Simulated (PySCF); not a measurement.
## Geometry relaxation, with input and output: C12H16Ta (part 1 of 2)

- system: C12H16Ta, multiplicity 2
- method: PBE0-D3(BJ)/def2-SVP geometry optimisation, gas phase (PySCF 2.14.0)

It belongs to a series of runs on one base structure; here: ligand (both): Cl to Me.

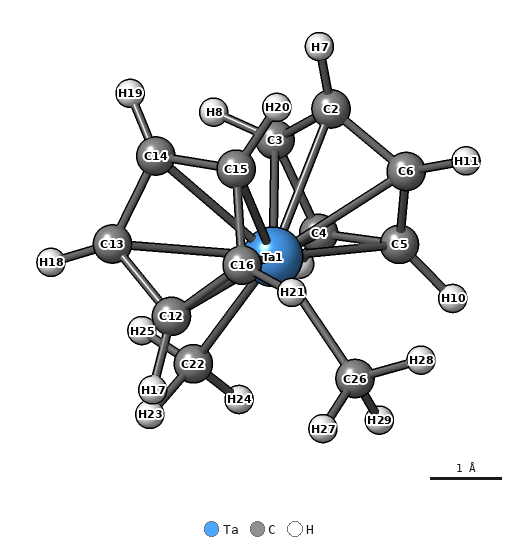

*The structure as given in the input (ball-and-stick view, seen at a tilt; atoms are numbered from 1 in the order of the input). Sticks mark near contacts.*

Bond lengths as drawn: C–C 1.39 to 1.56 Å, C–H 1.03 to 1.12 Å and C–Ta 2.14 to 2.46 Å.

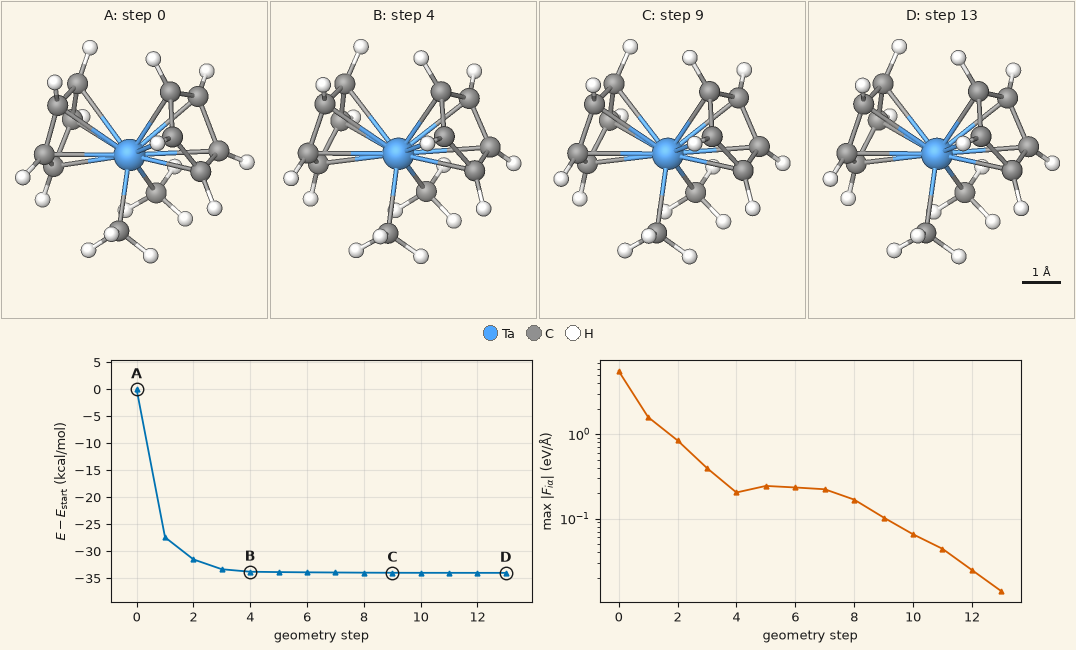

*Frames of the relaxation (ball-and-stick view, seen at a tilt) above the curves, on which the letters mark them (steps are counted from 0).*

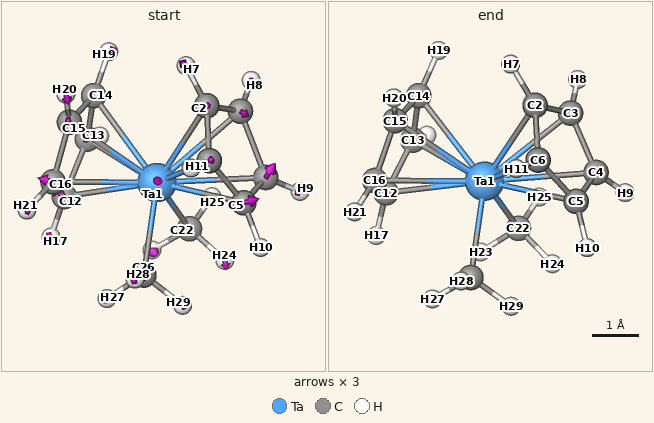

*Before (left) and after (right) the relaxation, at one scale (ball-and-stick view, seen at a tilt). The pink arrows give the displacements, magnified 3 times.*

The largest move after the best rigid fit is that of C4, 0.16 Å. Largest moves by element: C 0.16 Å, H 0.10 Å, Ta 0.07 Å. Among the contacts that change: Ta1–C5 2.301 → 2.445 Å, C3–C4 1.557 → 1.417 Å, Ta1–C16 2.294 → 2.432 Å, Ta1–C26 2.136 → 2.243 Å. Among the angles that change: Ta1–C4–H9 134.8° → 120.8°, Ta1–C5–H10 127.8° → 120.3°, Ta1–C12–H17 125.5° → 118.1°. After 13 geometry steps the energy has fallen by 34.0 kcal/mol. Largest force component: 5.6 eV/Å at the start, 0.014 eV/Å at the end. (Atoms are counted from 1 in the order of the input.)

These pictures come from the run below.

The input:
```
{"job": {"xc": "PBE0", "basis": "def2-SVP", "d3": "d3bj", "grid": 1, "maxiter": 40, "shake": 0.03, "kind": "geom"}, "charge": 0, "multiplicity": 2}
Ta    -0.000370    -0.080420     0.009270
C     -1.851010    -0.142450     1.458900
C     -1.242270     1.092130     1.705150
C      0.200860     0.808920     2.216660
C      0.237940    -0.621210     2.232680
C     -0.962650    -1.167970     1.789900
H     -2.832820    -0.247670     1.143180
H     -1.573150     2.101240     1.621160
H      0.806960     1.537490     2.667690
H      1.079230    -1.143190     2.714210
H     -1.209780    -2.248330     1.800720
C      0.395630     0.017370    -2.270930
C     -0.506280     1.179180    -2.045120
C     -1.723110     0.697330    -1.547970
C     -1.666510    -0.758160    -1.576990
C     -0.390810    -1.102460    -2.007000
H      1.371500     0.064370    -2.738210
H     -0.178770     2.197100    -2.183330
H     -2.530860     1.283450    -1.303950
H     -2.561900    -1.350610    -1.315890
H     -0.139970    -2.163530    -2.255860
C      1.680990     1.437720    -0.026860
H      2.216770     1.502600    -1.010710
H      2.354740     1.284300     0.775620
H      1.328490     2.475900     0.159180
C      1.645860    -1.441600    -0.008550
H      2.174890    -1.528140    -0.919740
H      1.334800    -2.472260     0.215250
H      2.422110    -1.253300     0.732080
```

The first line tells a small driver script what to run in PySCF; the rest is the geometry in Å.

Launched with:
```bash
OMP_NUM_THREADS=1 python <driver script> task.json out
```

What the program printed:
```
step   0  E = -523.01173736  max force = 0.109117
step   1  E = -523.05539504  max force = 0.031018
step   2  E = -523.06192609  max force = 0.016419
step   3  E = -523.06482747  max force = 0.007725
step   4  E = -523.06556421  max force = 0.003967
step   5  E = -523.06566518  max force = 0.004745
step   6  E = -523.06573766  max force = 0.004548
step   7  E = -523.06578670  max force = 0.004332
step   8  E = -523.06583790  max force = 0.003266
step   9  E = -523.06586963  max force = 0.002005
step  10  E = -523.06588449  max force = 0.001267
step  11  E = -523.06588734  max force = 0.000854
step  12  E = -523.06589240  max force = 0.000478
step  13  E = -523.06589563  max force = 0.000268
optimisation converged
```

Trajectory as extended XYZ (Å, eV, eV/Å), 14 frames, from step=0 to step=13:
```
29
Properties=species:S:1:pos:R:3:forces:R:3 step=0 energy=-14231.87428
Ta   -0.0004   -0.0804    0.0093   -0.4411   2.3595  -0.9314
C    -1.8510   -0.1424    1.4589    1.0083   1.1292   0.7323
C    -1.2423    1.0921    1.7051    4.3902  -0.3880   1.4758
C     0.2009    0.8089    2.2167   -5.6110  -1.9289  -1.3489
C     0.2379   -0.6212    2.2327    1.9231   1.3358   2.3453
C    -0.9627   -1.1680    1.7899   -0.5354  -2.5106   0.3802
H    -2.8328   -0.2477    1.1432   -2.0262  -0.3785  -0.7972
H    -1.5732    2.1012    1.6212   -0.6692   0.7228  -0.3500
H     0.8070    1.5375    2.6677    1.2603   0.9056   0.2679
H     1.0792   -1.1432    2.7142   -0.3442  -0.1527  -0.5603
H    -1.2098   -2.2483    1.8007    0.2346   0.6131  -0.1366
C     0.3956    0.0174   -2.2709   -1.7616   2.2953  -0.5256
C    -0.5063    1.1792   -2.0451    1.6408  -1.5920   0.0414
C    -1.7231    0.6973   -1.5480    2.2641  -2.3330  -1.3630
C    -1.6665   -0.7582   -1.5770   -1.4583   2.0155   0.5924
C    -0.3908   -1.1025   -2.0070    0.0277  -3.5904  -1.6246
H     1.3715    0.0644   -2.7382    0.1858  -0.0863   0.1822
H    -0.1788    2.1971   -2.1833   -0.0836   0.4629   0.1008
H    -2.5309    1.2834   -1.3039   -2.1163   1.4241   0.8457
H    -2.5619   -1.3506   -1.3159    0.8045  -0.1618  -0.1127
H    -0.1400   -2.1635   -2.2559    0.1237   0.8858   0.4309
C     1.6810    1.4377   -0.0269   -0.9491   1.0541  -1.2830
H     2.2168    1.5026   -1.0107   -0.1402  -0.3267   0.7150
H     2.3547    1.2843    0.7756    1.3307  -0.5057   0.8892
H     1.3285    2.4759    0.1592   -0.2016  -0.1380  -0.1422
C     1.6459   -1.4416   -0.0086    0.3534  -1.2466   1.3314
H     2.1749   -1.5281   -0.9197    0.7071   0.1170  -1.5999
H     1.3348   -2.4723    0.2152   -0.2361  -0.3025   0.0640
H     2.4221   -1.2533    0.7321    0.3199   0.3214   0.3809
29
Properties=species:S:1:pos:R:3:forces:R:3 step=1 energy=-14233.06226
Ta   -0.0161   -0.0655    0.0006    0.6143   0.5476  -0.4559
C    -1.8621   -0.1184    1.5188   -0.4207  -0.0711  -0.1796
C    -1.2073    1.1083    1.7474    1.5950   0.0587   0.3768
C     0.1212    0.7952    2.2260   -1.4158   0.2826   0.5846
C     0.2312   -0.6099    2.3169    0.2540   0.4276   0.5380
C    -0.9778   -1.1806    1.8561   -0.1776  -0.3739   0.1698
H    -2.8955   -0.2251    1.1861    0.1020  -0.0772  -0.0956
H    -1.5424    2.1405    1.6430   -0.2961  -0.1746  -0.1877
H     0.7692    1.5592    2.6476    0.3965  -0.1506  -0.3081
H     1.0762   -1.1285    2.7641    0.0356  -0.1495  -0.2694
H    -1.2112   -2.2432    1.8571   -0.0186  -0.0300  -0.1122
C     0.3451    0.0404   -2.3285   -0.5359   0.5360  -0.5143
C    -0.5025    1.1785   -2.0745    1.0306  -0.4687   0.0522
C    -1.7286    0.6988   -1.6001   -0.1293  -0.3134  -0.1780
C    -1.6826   -0.7340   -1.6251   -0.4660   0.8388   0.1888
C    -0.4132   -1.1314   -2.0876   -0.3514  -0.5486  -0.4244
H     1.3310    0.0932   -2.7797    0.1566  -0.0704   0.1862
H    -0.1721    2.2098   -2.1943   -0.1708   0.0190   0.0997
H    -2.5848    1.3176   -1.3269    0.0582  -0.1150   0.1479
H    -2.5457   -1.3374   -1.3578    0.1412  -0.3532   0.0554
H    -0.1424   -2.1631   -2.3068    0.2359   0.0536   0.1583
C     1.6685    1.4640   -0.0179   -0.3870   0.2799   0.3001
H     2.1986    1.5037   -0.9795    0.1350  -0.1841   0.0098
H     2.3928    1.2901    0.7934    0.1366  -0.1651  -0.1629
H     1.2906    2.4916    0.1600   -0.0724  -0.0790  -0.0614
C     1.7388   -1.5294   -0.0054   -0.1774  -0.1985   0.2488
H     2.2674   -1.5889   -0.9714   -0.0956   0.1654  -0.0594
H     1.4164   -2.5678    0.2215   -0.0929   0.1205  -0.0608
H     2.5179   -1.3098    0.7472   -0.0844   0.1932  -0.0468
29
Properties=species:S:1:pos:R:3:forces:R:3 step=2 energy=-14233.23998
Ta   -0.0125   -0.0588   -0.0035    0.0732   0.3036  -0.2088
C    -1.8532   -0.1183    1.5216   -0.1348  -0.2267  -0.1685
C    -1.1698    1.1023    1.7571   -0.1598   0.4045  -0.1348
C     0.1117    0.7986    2.2499    0.0979   0.1223   0.8443
C     0.2360   -0.6032    2.3440   -0.1006  -0.0212   0.1099
C    -0.9745   -1.1878    1.8723    0.0307   0.1534   0.1413
H    -2.8836   -0.2269    1.1658    0.2543   0.0289   0.0115
H    -1.5186    2.1283    1.6286   -0.2134  -0.1635  -0.1249
H     0.7967    1.5605    2.6258    0.1758  -0.2487  -0.2632
H     1.0916   -1.1322    2.7525    0.0748  -0.0996  -0.1314
H    -1.2022   -2.2502    1.8545   -0.0181  -0.0684  -0.0667
C     0.3378    0.0441   -2.3528   -0.0892  -0.2917  -0.4742
C    -0.4806    1.1707   -2.0724    0.3184  -0.0037   0.1123
C    -1.7180    0.6930   -1.6053   -0.3162   0.1647   0.0279
C    -1.6859   -0.7282   -1.6289   -0.0999   0.1760  -0.0600
C    -0.4207   -1.1397   -2.1149   -0.3188   0.1948  -0.0587
H     1.3378    0.0911   -2.7783    0.0552  -0.0645   0.1486
H    -0.1536    2.2050   -2.1726   -0.1462   0.0010   0.0543
H    -2.5726    1.3110   -1.3048    0.2328  -0.1632   0.0443
H    -2.5285   -1.3541   -1.3433    0.0851  -0.1917   0.0294
H    -0.1306   -2.1666   -2.3089    0.1916  -0.0866   0.0731
C     1.6491    1.4477   -0.0120   -0.0312   0.1899   0.3328
H     2.1822    1.4619   -0.9717    0.1104  -0.0647  -0.0409
H     2.3891    1.2523    0.7869   -0.0320  -0.0275  -0.1958
H     1.2662    2.4716    0.1611    0.0309  -0.0076  -0.0420
C     1.7098   -1.5011   -0.0034    0.0301  -0.1595   0.0201
H     2.2200   -1.5297   -0.9866   -0.0833   0.0483   0.1882
H     1.3793   -2.5354    0.2202    0.0272   0.0666  -0.0536
H     2.4783   -1.2479    0.7497   -0.0448   0.0350  -0.1146
29
Properties=species:S:1:pos:R:3:forces:R:3 step=3 energy=-14233.31893
Ta   -0.0166   -0.0524   -0.0061    0.0866   0.3336  -0.0078
C    -1.8477   -0.1196    1.5143    0.1435  -0.1552  -0.0227
C    -1.1666    1.1075    1.7576   -0.1139   0.0937  -0.0677
C     0.1087    0.7989    2.2830    0.0383   0.1138   0.3233
C     0.2380   -0.6031    2.3621   -0.2947  -0.1104  -0.0764
C    -0.9733   -1.1878    1.8823    0.0779   0.1915   0.0100
H    -2.8650   -0.2325    1.1341    0.1151   0.0368   0.0285
H    -1.5390    2.1194    1.5964   -0.0842  -0.0801  -0.0309
H     0.8336    1.5436    2.6104    0.0613  -0.1399  -0.1281
H     1.1040   -1.1477    2.7285    0.0261  -0.0104  -0.0302
H    -1.1966   -2.2522    1.8448   -0.0063  -0.0171  -0.0329
C     0.3241    0.0396   -2.3767   -0.0338  -0.3972  -0.2182
C    -0.4774    1.1666   -2.0668   -0.0181   0.0904   0.0945
C    -1.7231    0.6933   -1.5996   -0.1210   0.1658   0.0549
C    -1.6991   -0.7239   -1.6299    0.0369  -0.1540  -0.0917
C    -0.4396   -1.1411   -2.1309   -0.1473   0.2765   0.0581
H     1.3360    0.0748   -2.7759    0.0031  -0.0300   0.0817
H    -0.1593    2.2040   -2.1489   -0.0724   0.0176   0.0033
H    -2.5649    1.3071   -1.2675    0.1539  -0.0594   0.0052
H    -2.5200   -1.3731   -1.3275    0.0403  -0.0446   0.0019
H    -0.1296   -2.1692   -2.2988    0.0794  -0.0216   0.0315
C     1.6548    1.4571   -0.0063   -0.0257  -0.0385   0.1409
H     2.1940    1.4500   -0.9653    0.0169  -0.0049  -0.0340
H     2.4044    1.2438    0.7763   -0.0559   0.0077  -0.0654
H     1.2846    2.4845    0.1615    0.0410   0.0230  -0.0230
C     1.6948   -1.4909    0.0000   -0.0157  -0.0349  -0.0532
H     2.1936   -1.4988   -0.9858   -0.0038  -0.0157   0.1200
H     1.3694   -2.5242    0.2189    0.0465  -0.0148  -0.0201
H     2.4582   -1.2158    0.7462    0.0262  -0.0215  -0.0511
29
Properties=species:S:1:pos:R:3:forces:R:3 step=4 energy=-14233.33898
Ta   -0.0200   -0.0447   -0.0066    0.1474   0.2040   0.0628
C    -1.8382   -0.1184    1.5107    0.0390  -0.0493  -0.0114
C    -1.1658    1.1130    1.7595   -0.0494  -0.0199  -0.0272
C     0.1065    0.8038    2.2999   -0.0157   0.0421   0.0269
C     0.2350   -0.5988    2.3664   -0.1177  -0.1507  -0.0558
C    -0.9700   -1.1840    1.8820    0.0536   0.0533  -0.0322
H    -2.8475   -0.2323    1.1199   -0.0226   0.0294   0.0084
H    -1.5553    2.1140    1.5811   -0.0248  -0.0012   0.0160
H     0.8562    1.5335    2.5949    0.0345  -0.0299  -0.0188
H     1.1063   -1.1507    2.7097    0.0161   0.0316   0.0250
H    -1.1900   -2.2492    1.8299    0.0014   0.0102  -0.0066
C     0.3138    0.0362   -2.3877   -0.0878  -0.1212  -0.0152
C    -0.4805    1.1689   -2.0599   -0.0575  -0.0167   0.0222
C    -1.7274    0.6970   -1.5892    0.0126  -0.0153   0.0253
C    -1.7080   -0.7222   -1.6266    0.0466  -0.0944  -0.0381
C    -0.4523   -1.1361   -2.1323   -0.0193   0.0748   0.0306
H     1.3320    0.0621   -2.7694    0.0033  -0.0063   0.0237
H    -0.1711    2.2092   -2.1339   -0.0195   0.0073  -0.0236
H    -2.5563    1.3090   -1.2360    0.0234   0.0321   0.0058
H    -2.5145   -1.3852   -1.3149   -0.0058   0.0204  -0.0007
H    -0.1286   -2.1640   -2.2829    0.0121   0.0037   0.0002
C     1.6476    1.4576   -0.0047    0.0418  -0.0455  -0.0056
H     2.1867    1.4371   -0.9656   -0.0175   0.0220   0.0007
H     2.3993    1.2329    0.7692   -0.0129   0.0161   0.0180
H     1.2938    2.4909    0.1589    0.0306   0.0249  -0.0110
C     1.6948   -1.4907   -0.0030   -0.1002   0.0412  -0.0267
H     2.1913   -1.4925   -0.9861    0.0333  -0.0198  -0.0048
H     1.3800   -2.5271    0.2120    0.0208  -0.0265   0.0021
H     2.4626   -1.2115    0.7352    0.0342  -0.0165   0.0097
29
Properties=species:S:1:pos:R:3:forces:R:3 step=5 energy=-14233.34173
Ta   -0.0207   -0.0428   -0.0063    0.1973   0.2440   0.0545
C    -1.8363   -0.1196    1.5106   -0.0014  -0.0138  -0.0115
C    -1.1668    1.1125    1.7614    0.0010  -0.0200  -0.0052
C     0.1075    0.8039    2.3010   -0.0467   0.0066  -0.0165
C     0.2363   -0.5997    2.3644   -0.0599  -0.0848  -0.0347
C    -0.9668   -1.1836    1.8789    0.0195  -0.0232  -0.0275
H    -2.8462   -0.2322    1.1210   -0.0210   0.0188   0.0088
H    -1.5619    2.1116    1.5845   -0.0077   0.0058   0.0178
H     0.8626    1.5301    2.5897    0.0208  -0.0080   0.0005
H     1.1095   -1.1501    2.7061    0.0065   0.0279   0.0190
H    -1.1856   -2.2486    1.8230   -0.0007   0.0001  -0.0016
C     0.3078    0.0352   -2.3876   -0.0649  -0.0255   0.0002
C    -0.4864    1.1686   -2.0578   -0.0204  -0.0255   0.0018
C    -1.7307    0.6962   -1.5829   -0.0035  -0.0524   0.0144
C    -1.7113   -0.7239   -1.6223    0.0171  -0.0426  -0.0021
C    -0.4567   -1.1352   -2.1292   -0.0060  -0.0200   0.0101
H     1.3268    0.0596   -2.7666    0.0045   0.0002   0.0093
H    -0.1812    2.2100   -2.1349   -0.0051   0.0017  -0.0192
H    -2.5558    1.3096   -1.2248   -0.0007   0.0313   0.0025
H    -2.5156   -1.3879   -1.3081   -0.0126   0.0183   0.0016
H    -0.1299   -2.1626   -2.2772    0.0018   0.0054  -0.0042
C     1.6517    1.4612   -0.0061    0.0035  -0.0486  -0.0107
H     2.1891    1.4397   -0.9678   -0.0091   0.0075  -0.0051
H     2.4033    1.2352    0.7671   -0.0022   0.0044   0.0198
H     1.3066    2.4980    0.1562    0.0069   0.0074  -0.0056
C     1.6929   -1.4902   -0.0074   -0.0541   0.0123  -0.0131
H     2.1913   -1.4942   -0.9898    0.0192  -0.0079  -0.0133
H     1.3821   -2.5285    0.2069    0.0075  -0.0105   0.0034
H     2.4651   -1.2145    0.7287    0.0105  -0.0087   0.0068
```

The PBE0-D3(BJ)/def2-SVP geometry optimisation behind this (29 atoms in its input) took 63 min of wall time on one thread of Arm Neoverse N1, with a peak memory of 2.1 GiB. The host was shared, so the time is rough.
